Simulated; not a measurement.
Run report: BPH$_{5}$ClO, geometry relaxation

The run: geometry relaxation of BPH$_{5}$ClO. Method and program: RKS PBE0/6-31G*.

The input holds or restrains some coordinates. It belongs to a series of runs on one base structure; here: pulled along the bonds that form and break, towards end B.

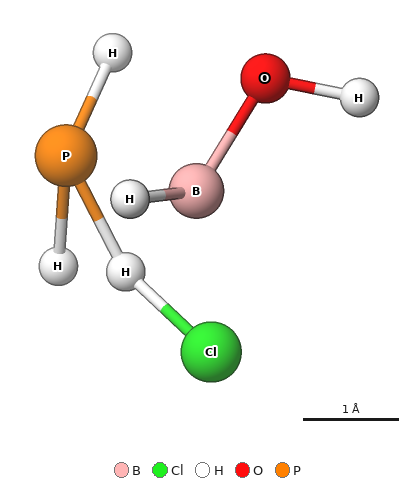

**Figure 1.** The structure as given in the input (ball-and-stick view, seen at a tilt). Bond lengths as drawn: B–H 1.19 Å, B–O 1.41 Å, Cl–H 1.34 Å, H–O 1.01 Å and H–P 1.40 to 1.42 Å.

### Results in brief

- outcome: converged under the restraints of the input
- total energy: −24605.0179 eV
- mean-field energy: −24605.0179 eV
- largest force (length of the vector) at the end, held atoms and coordinates included: 1.047 eV/Å
- hardware: 1 thread of Arm Neoverse V1, 24 GiB of memory available, shared host
- wall time: 65 s
- peak memory: 0.15 GiB

### Input
```yaml
crystal:
  periodic: [false, false, false]
  atoms:
    - { symbol: B, position_ang: [0.0, 0.0, 0.0] }
    - { symbol: Cl, position_ang: [0.0, 0.0, 2.21] }
    - { symbol: H, position_ang: [1.0305, 0.0, -0.595] }
    - { symbol: O, position_ang: [-1.2211, 0.0, -0.705] }
    - { symbol: H, position_ang: [-1.7308, -0.8467, -0.4965] }
    - { symbol: P, position_ang: [-0.2764, 2.079, 0.6969] }
    - { symbol: H, position_ang: [-1.5961, 2.5082, 0.396] }
    - { symbol: H, position_ang: [-0.0678, 2.1402, 2.1001] }
    - { symbol: H, position_ang: [-0.1698, 1.2771, 1.8353] }
basis:
  gaussian: { orbitals: "6-31G*" }
hamiltonian:
  xc: pbe0
relax:
  f_tol: 0.15
  max_steps: 25
  restrain:
    - { distance: [0, 5], at: 1.91, k: 30.0 }
    - { distance: [8, 1], at: 1.37, k: 30.0 }
    - { distance: [0, 1], at: 3.06, k: 30.0 }
    - { distance: [8, 5], at: 2.62, k: 30.0 }
```

Run as:
```bash
dft run input.yaml --threads 1 --pin off --max-ram 2048MiB --backend cpu --events-out ev --progress --plain --runs-dir out
```

### Log
```
The last accepted step is kept in [file] (removed where the run ends without a failure and the disk answers)
Engine: dft, aarch64-unknown-linux-gnu
Functional definition: PBE0
  parameter a = 0.25
  parameter kappa = 0.804
  parameter beta = 0.06672455060314922
  exchange = (1 - a)*pbe_x(kappa = kappa, mu = beta*pi^2/3) + a*exact_x
  correlation = pbe_c(beta = beta)
832 factors; integrals over basis functions are off by at most 6.9e-4 eV
mean field evaluation 1: about -24595.8836 eV, gradient 4.2e1 eV
mean field evaluation 2: about -24588.5816 eV, gradient 7.5e1 eV
mean field evaluation 4: about -24599.2065 eV, gradient 2.2e0 eV
mean field evaluation 8: about -24599.2421 eV, gradient 1.7e-1 eV
mean field evaluation 16: about -24599.2421 eV, gradient 5.4e-5 eV
mean field -24599.24214034 eV, -904.0054746924 hartree, gradient 5.4e-5 eV, S^2 0.000000; 0 other end points of the search recorded, 0 dependent functions left out
the calculation of the forces begins
reference -24599.24216287 eV, -904.0054755203 hartree; 25, 25 occupied and 53, 53 virtual orbitals, 832 factors
relax step   1: F+E_penalty+E_count = -24599.24214034 eV  Δ(F+E_penalty+E_count) = +0.000e0 eV  max|allowed force component| = 8.988e0 eV/Å  E_restraint = 34.65223720 eV  max|allowed force component, restraints' pulls added| = 3.945e1 eV/Å  Δτ_max = 0.0000 Å  (27 SCF iters, accepted)
  distance B 0 - P 5 = 2.2100 Å
  distance H 8 - Cl 1 = 1.3417 Å
  distance B 0 - Cl 1 = 2.2100 Å
  distance H 8 - P 5 = 1.3966 Å
these checks for a lower state are left out or cut short: starts, cluster_reference, orbital_swaps, neighbouring_geometries, increment
832 factors; integrals over basis functions are off by at most 7.7e-4 eV
mean field -24601.68388355 eV, -904.0952071001 hartree, gradient 1.6e-5 eV, S^2 0.000000; 0 other end points of the search recorded, 0 dependent functions left out
[... from here on the field's lines of each further geometry are left out, up to the last ...]
relax step   2: F+E_penalty+E_count = -24601.68388355 eV  Δ(F+E_penalty+E_count) = -2.442e0 eV  max|allowed force component| = 4.101e0 eV/Å  E_restraint = 17.47123222 eV  max|allowed force component, restraints' pulls added| = 2.517e1 eV/Å  Δτ_max = 0.1946 Å  (34 SCF iters, accepted)
relax step   3: F+E_penalty+E_count = -24602.79121304 eV  Δ(F+E_penalty+E_count) = -1.107e0 eV  max|allowed force component| = 2.876e0 eV/Å  E_restraint = 5.80849018 eV  max|allowed force component, restraints' pulls added| = 1.307e1 eV/Å  Δτ_max = 0.1948 Å  (30 SCF iters, accepted)
relax step   4: F+E_penalty+E_count = -24603.47039356 eV  Δ(F+E_penalty+E_count) = -6.792e-1 eV  max|allowed force component| = 2.992e0 eV/Å  E_restraint = 0.79315951 eV  max|allowed force component, restraints' pulls added| = 4.952e0 eV/Å  Δτ_max = 0.1947 Å  (30 SCF iters, accepted)
relax step   5: F+E_penalty+E_count = -24604.35981676 eV  Δ(F+E_penalty+E_count) = -8.894e-1 eV  max|allowed force component| = 1.526e0 eV/Å  E_restraint = 0.28039554 eV  max|allowed force component, restraints' pulls added| = 2.886e0 eV/Å  Δτ_max = 0.2000 Å  (28 SCF iters, accepted)
relax step   6: F+E_penalty+E_count = -24604.64875129 eV  Δ(F+E_penalty+E_count) = -2.889e-1 eV  max|allowed force component| = 2.659e0 eV/Å  E_restraint = 0.05203176 eV  max|allowed force component, restraints' pulls added| = 2.659e0 eV/Å  Δτ_max = 0.1950 Å  (32 SCF iters, accepted)
relax step   7: F+E_penalty+E_count = -24604.85094138 eV  Δ(F+E_penalty+E_count) = -2.022e-1 eV  max|allowed force component| = 1.191e0 eV/Å  E_restraint = 0.02716194 eV  max|allowed force component, restraints' pulls added| = 1.191e0 eV/Å  Δτ_max = 0.1995 Å  (28 SCF iters, accepted)
relax step   8: F+E_penalty+E_count = -24604.94020645 eV  Δ(F+E_penalty+E_count) = -8.927e-2 eV  max|allowed force component| = 1.105e0 eV/Å  E_restraint = 0.02070243 eV  max|allowed force component, restraints' pulls added| = 6.426e-1 eV/Å  Δτ_max = 0.1995 Å  (27 SCF iters, accepted)
relax step   9: F+E_penalty+E_count = -24604.99025499 eV  Δ(F+E_penalty+E_count) = -5.005e-2 eV  max|allowed force component| = 1.051e0 eV/Å  E_restraint = 0.01758977 eV  max|allowed force component, restraints' pulls added| = 2.914e-1 eV/Å  Δτ_max = 0.1995 Å  (27 SCF iters, accepted)
relax step  10: F+E_penalty+E_count = -24605.00828520 eV  Δ(F+E_penalty+E_count) = -1.803e-2 eV  max|allowed force component| = 1.082e0 eV/Å  E_restraint = 0.01696032 eV  max|allowed force component, restraints' pulls added| = 1.950e-1 eV/Å  Δτ_max = 0.2000 Å  (27 SCF iters, accepted)
relax step  11: F+E_penalty+E_count = -24605.00958792 eV  Δ(F+E_penalty+E_count) = -1.303e-3 eV  max|allowed force component| = 1.076e0 eV/Å  E_restraint = 0.01719619 eV  max|allowed force component, restraints' pulls added| = 1.844e-1 eV/Å  Δτ_max = 0.0106 Å  (23 SCF iters, accepted)
relax step  12: F+E_penalty+E_count = -24604.99351716 eV  Δ(F+E_penalty+E_count) = +1.607e-2 eV  max|allowed force component| = 1.266e0 eV/Å  E_restraint = 0.00745433 eV  max|allowed force component, restraints' pulls added| = 8.512e-1 eV/Å  Δτ_max = 0.1911 Å  (27 SCF iters, rejected (line search))
relax step  13: F+E_penalty+E_count = -24605.01368777 eV  Δ(F+E_penalty+E_count) = -4.100e-3 eV  max|allowed force component| = 1.033e0 eV/Å  E_restraint = 0.01704632 eV  max|allowed force component, restraints' pulls added| = 2.206e-1 eV/Å  Δτ_max = 0.0931 Å  (28 SCF iters, accepted)
the calculation of the forces begins
reference -24605.01790613 eV, -904.2177301700 hartree; 25, 25 occupied and 53, 53 virtual orbitals, 832 factors
relax step  14: F+E_penalty+E_count = -24605.01788337 eV  Δ(F+E_penalty+E_count) = -4.196e-3 eV  max|allowed force component| = 9.466e-1 eV/Å  E_restraint = 0.02034772 eV  max|allowed force component, restraints' pulls added| = 2.255e-2 eV/Å  Δτ_max = 0.0321 Å  (29 SCF iters, accepted)
```

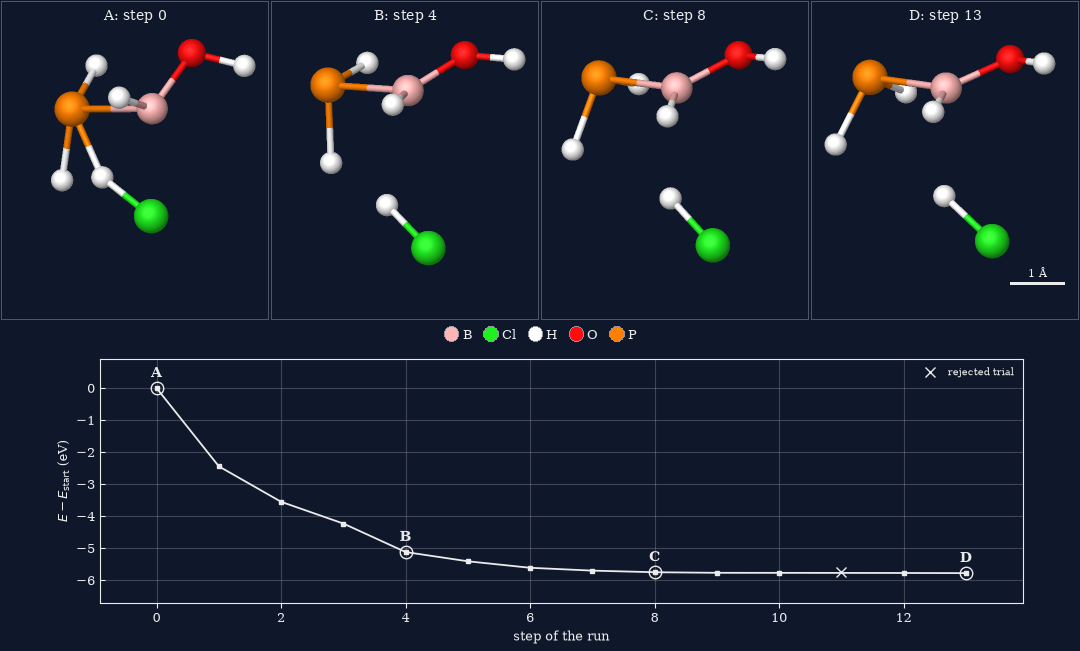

**Figure 2.** Frames of the restrained relaxation (ball-and-stick view, seen at a tilt) above the curves, on which the letters mark them (the first geometry is step 0 here and step 1 in the log).

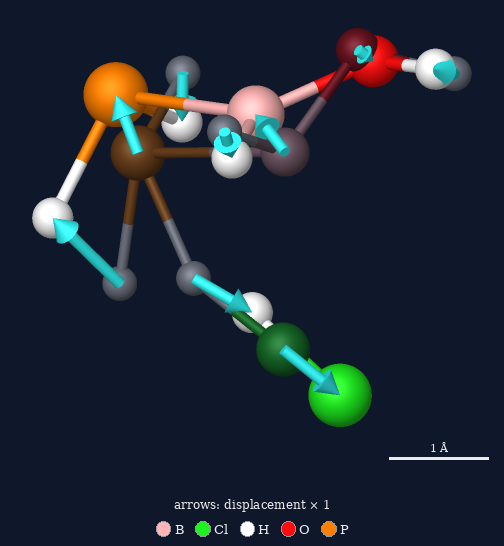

**Figure 3.** Start (faint) and end (solid) with the displacements as teal arrows, at true length (ball-and-stick view, seen at a tilt). The two geometries are laid on each other by the best rigid fit. H8 moves most after the best rigid fit: 1.12 Å. By element the largest moves are H 1.12 Å, Cl 0.76 Å, P 0.64 Å, B 0.62 Å, O 0.22 Å. Among the contacts that change: P6–H9 1.397 → 2.620 Å, B1–P6 2.210 → 1.917 Å, B1–O4 1.410 → 1.351 Å, O4–H5 1.010 → 0.966 Å. Bonds break: P6–H9 (1.40 → 2.62 Å). Among the angles that change: O4–B1–P6 92.8° → 117.6°, H3–B1–P6 105.4° → 119.2°, H7–P6–H8 109.4° → 97.4°. After 13 geometry steps the energy has fallen by 5.776 eV. Largest force component: 9 eV/Å at the start, 0.95 eV/Å at the end. The line search rejected the trial step at point 11 (counted from 0) and went back. (Atoms are counted from 1 in the order of the input.)

```
  distance B 0 - P 5 = 1.9172 Å
  distance H 8 - Cl 1 = 1.3348 Å
  distance B 0 - Cl 1 = 3.0682 Å
  distance H 8 - P 5 = 2.6199 Å
832 factors; integrals over basis functions are off by at most 7.7e-4 eV
mean field -24605.01788337 eV, -904.2177293337 hartree, gradient 1.5e-5 eV, S^2 0.000000; 1 other end points of the search recorded, 0 dependent functions left out
the calculation of the forces begins
reference -24605.01790613 eV, -904.2177301700 hartree; 25, 25 occupied and 53, 53 virtual orbitals, 832 factors
Total energy: -24605.01790613 eV, -904.2177301700 hartree
Atom 0 at    -0.247770     0.540818    -0.188086 Å, force     0.037860    -0.121096    -0.281959 eV/Å
Atom 1 at    -0.246972    -0.461477     2.711758 Å, force    -0.109098     0.866005    -0.206518 eV/Å
Atom 2 at     0.839132     0.035272    -0.252578 Å, force    -0.007959    -0.016495     0.003016 eV/Å
Atom 3 at    -1.378330    -0.119886    -0.520196 Å, force     0.002223    -0.015534    -0.000363 eV/Å
Atom 4 at    -1.204839    -1.043988    -0.742810 Å, force    -0.001559     0.013007     0.007141 eV/Å
Atom 5 at    -0.384904     2.423922     0.144537 Å, force    -0.031217     0.219534     0.047658 eV/Å
Atom 6 at    -1.566703     2.480613     0.928149 Å, force    -0.000250     0.003540    -0.000243 eV/Å
Atom 7 at     0.546291     2.559379     1.206831 Å, force     0.003339    -0.002340    -0.002301 eV/Å
Atom 8 at    -0.387405     0.743148     2.154197 Å, force     0.106661    -0.946621     0.433569 eV/Å
Dipole moment:     0.012410    -0.137721    -0.154855 e Å
```

### Trajectory as extended XYZ (Å, eV, eV/Å), 12 of the 14 frames kept, from step=1 to step=14
```
9
Properties=species:S:1:pos:R:3:forces:R:3 step=1 energy=-24599.24214
B     0.0000    0.0000    0.0000   -1.8734   4.0580  -0.1554
Cl    0.0000    0.0000    2.2100    1.4325  -8.9882   2.2911
H     1.0305    0.0000   -0.5950    0.4654  -0.9007   0.7957
O    -1.2211    0.0000   -0.7050   -0.2209  -3.3226   1.6148
H    -1.7308   -0.8467   -0.4965    0.6851   1.4342  -0.7378
P    -0.2764    2.0790    0.6969    1.3787   5.5805  -6.6900
H    -1.5961    2.5082    0.3960   -0.0865  -0.3573   0.8381
H    -0.0678    2.1402    2.1001   -0.2061   3.5901   0.1778
H    -0.1698    1.2771    1.8353   -1.5749  -1.0941   1.8659
9
Properties=species:S:1:pos:R:3:forces:R:3 step=2 energy=-24601.68388
B    -0.0141    0.1027   -0.1045   -1.9585   3.9313   0.1053
Cl    0.0144   -0.0846    2.3846    0.5583  -4.1014   1.1140
H     1.0411   -0.0081   -0.5979    0.7519  -1.0728   0.4180
O    -1.2405   -0.0158   -0.7152   -0.3573  -2.4295   0.8870
H    -1.7263   -0.8459   -0.4969    0.4345   0.6106  -0.6624
P    -0.2567    2.1455    0.5331    2.0148   1.8698  -0.8595
H    -1.6042    2.5090    0.3969   -0.4693  -0.4840   0.4545
H    -0.0730    2.1669    2.0670   -0.4279   2.1789  -1.8642
H    -0.1722    1.1880    1.9747   -0.5464  -0.5028   0.4073
9
Properties=species:S:1:pos:R:3:forces:R:3 step=3 energy=-24602.79121
B    -0.0379    0.2308   -0.2110   -0.9450   2.8711   0.1298
Cl    0.0227   -0.1507    2.5268    0.1988  -2.1583   0.7276
H     1.0489   -0.0232   -0.5944    0.3445  -0.9506   0.3532
O    -1.2557   -0.0339   -0.7186   -0.6261  -1.1859   0.2683
H    -1.7207   -0.8494   -0.5008    0.2328  -0.2861  -0.4712
P    -0.2251    2.2023    0.3663    1.2592   1.0976   1.6668
H    -1.6110    2.4995    0.3998   -0.1268  -0.5758   0.0929
H    -0.0796    2.1809    2.0246   -0.2050   1.3837  -2.8757
H    -0.1731    1.1012    2.1491   -0.1324  -0.1957   0.1083
9
Properties=species:S:1:pos:R:3:forces:R:3 step=5 energy=-24604.35982
B    -0.1475    0.4412   -0.1882    0.5395   0.6097  -0.8752
Cl    0.1510   -0.2948    2.7303   -0.1905   0.2169   0.0849
H     0.9417   -0.0310   -0.4104   -0.3237  -0.4662   0.4505
O    -1.3405    0.0200   -0.6132   -1.4565  -1.3295   0.3258
H    -1.6292   -0.9228   -0.6859    1.0314   0.9220  -0.2179
P    -0.1831    2.3496    0.2418    0.1404   0.2950   1.4441
H    -1.5945    2.5014    0.3235   -0.0014  -0.0858  -0.0225
H    -0.0627    2.1685    1.7446    0.0627   0.7236  -1.5264
H    -0.1667    0.9259    2.2993    0.1982  -0.8857   0.3368
9
Properties=species:S:1:pos:R:3:forces:R:3 step=6 energy=-24604.64875
B    -0.1839    0.5486   -0.2188    0.1691  -1.0841  -0.0803
Cl    0.2027   -0.3938    2.7160   -0.4299   0.9753  -0.1037
H     0.8659   -0.0938   -0.2987   -0.6955   0.3793  -0.0954
O    -1.4180    0.0227   -0.4343   -0.1009  -2.2848  -1.1054
H    -1.4881   -0.9583   -0.7687    0.6103   2.6591   1.0201
P    -0.1719    2.4294    0.2260   -0.1464   0.3778  -0.3096
H    -1.5865    2.5367    0.2896   -0.0245   0.0853   0.0463
H    -0.0287    2.2509    1.6239    0.1911   0.2308   0.1657
H    -0.2231    0.8153    2.3067    0.4267  -1.3385   0.4623
9
Properties=species:S:1:pos:R:3:forces:R:3 step=7 energy=-24604.85094
B    -0.2030    0.5316   -0.1985   -0.0976  -0.2272  -0.2069
Cl    0.1767   -0.3603    2.7250   -0.5024   0.8363  -0.1268
H     0.8162   -0.0832   -0.2573    0.1241  -0.1083  -0.0469
O    -1.4080    0.0053   -0.4993   -0.2940  -1.1335  -0.4703
H    -1.4198   -0.9479   -0.7783    0.2980   1.1915   0.3990
P    -0.2089    2.4200    0.1938   -0.1849   0.2238   0.0424
H    -1.6109    2.4877    0.4296    0.0640   0.1152   0.0660
H     0.1525    2.3149    1.5704    0.1095   0.2320  -0.1304
H    -0.3262    0.7897    2.2565    0.4832  -1.1298   0.4739
9
Properties=species:S:1:pos:R:3:forces:R:3 step=8 energy=-24604.94021
B    -0.2200    0.5287   -0.1870   -0.0910  -0.1755  -0.3575
Cl    0.0512   -0.3834    2.7345   -0.3929   0.9148  -0.1953
H     0.8140   -0.0694   -0.2348    0.0857  -0.0161   0.0170
O    -1.4000   -0.0290   -0.5325   -0.1606  -0.6303  -0.2322
H    -1.3498   -0.9717   -0.7941    0.1453   0.6426   0.2191
P    -0.2719    2.4223    0.1623   -0.1443   0.1323   0.2884
H    -1.6309    2.4744    0.5992    0.1797   0.0611  -0.0031
H     0.3077    2.3917    1.4714    0.0105   0.1756  -0.2217
H    -0.3318    0.7942    2.2229    0.3676  -1.1046   0.4853
9
Properties=species:S:1:pos:R:3:forces:R:3 step=9 energy=-24604.99026
B    -0.2525    0.5323   -0.1844    0.0628  -0.1799  -0.2380
Cl   -0.0512   -0.4168    2.7270   -0.2907   0.9340  -0.2117
H     0.8013   -0.0421   -0.1474   -0.0340   0.0173  -0.0782
O    -1.3976   -0.0605   -0.5880   -0.0128  -0.2908  -0.0700
H    -1.2843   -1.0020   -0.8005    0.0384   0.2914   0.0741
P    -0.3342    2.4236    0.1443   -0.1221   0.1631   0.1973
H    -1.6179    2.4706    0.7628    0.1239   0.0611  -0.0347
H     0.4350    2.4779    1.3442   -0.0289   0.0546  -0.1193
H    -0.3300    0.7749    2.1837    0.2633  -1.0508   0.4804
9
Properties=species:S:1:pos:R:3:forces:R:3 step=10 energy=-24605.00828
B    -0.2640    0.5303   -0.1887   -0.0195  -0.1490  -0.3515
Cl   -0.2508   -0.4282    2.7254   -0.0351   0.9760  -0.1922
H     0.8137    0.0054   -0.2036    0.0361  -0.0180   0.0082
O    -1.3830   -0.1104   -0.5957    0.0174   0.0455   0.0762
H    -1.2084   -1.0349   -0.8107    0.0021  -0.0374  -0.0108
P    -0.4006    2.4123    0.1503   -0.0339   0.2075  -0.0043
H    -1.5828    2.4450    0.9355    0.0237   0.0301   0.0161
H     0.5379    2.5279    1.2084   -0.0120   0.0278   0.0494
H    -0.2935    0.8104    2.2208    0.0211  -1.0825   0.4089
9
Properties=species:S:1:pos:R:3:forces:R:3 step=12 energy=-24604.99352 accepted=F
B    -0.2421    0.5438   -0.1814    0.0401  -0.1427  -0.3303
Cl   -0.1900   -0.4722    2.7142   -0.2993   1.2041  -0.4028
H     0.8394    0.0261   -0.2459   -0.0161   0.0081   0.0133
O    -1.3786   -0.1087   -0.5123   -0.0048  -0.0107   0.0259
H    -1.2151   -1.0360   -0.7286    0.0099   0.0069  -0.0014
P    -0.3726    2.4306    0.1386   -0.0186   0.1824   0.1143
H    -1.5651    2.4881    0.9073    0.0057   0.0164  -0.0057
H     0.5436    2.5640    1.2161   -0.0162   0.0011  -0.0346
H    -0.4509    0.7221    2.1340    0.2993  -1.2657   0.6214
9
Properties=species:S:1:pos:R:3:forces:R:3 step=13 energy=-24605.01369
B    -0.2499    0.5387   -0.1886   -0.0288  -0.1670  -0.2648
Cl   -0.2454   -0.4566    2.7139   -0.0967   0.9480  -0.2299
H     0.8323    0.0216   -0.2337    0.0042   0.0084  -0.0137
O    -1.3803   -0.1168   -0.5359    0.0394   0.0305   0.0008
H    -1.2065   -1.0397   -0.7612   -0.0023  -0.0110   0.0118
P    -0.3895    2.4220    0.1442   -0.0077   0.2230   0.0620
H    -1.5707    2.4751    0.9292   -0.0024  -0.0029  -0.0110
H     0.5398    2.5551    1.2092    0.0036   0.0039  -0.0094
H    -0.3612    0.7584    2.1647    0.0907  -1.0328   0.4542
9
Properties=species:S:1:pos:R:3:forces:R:3 step=14 energy=-24605.01788
B    -0.2478    0.5408   -0.1881    0.0379  -0.1211  -0.2820
Cl   -0.2470   -0.4615    2.7118   -0.1091   0.8660  -0.2065
H     0.8391    0.0353   -0.2526   -0.0080  -0.0165   0.0030
O    -1.3783   -0.1199   -0.5202    0.0022  -0.0155  -0.0004
H    -1.2048   -1.0440   -0.7428   -0.0016   0.0130   0.0071
P    -0.3849    2.4239    0.1445   -0.0312   0.2195   0.0477
H    -1.5667    2.4806    0.9281   -0.0003   0.0035  -0.0002
H     0.5463    2.5594    1.2068    0.0033  -0.0023  -0.0023
H    -0.3874    0.7431    2.1542    0.1067  -0.9466   0.4336
```
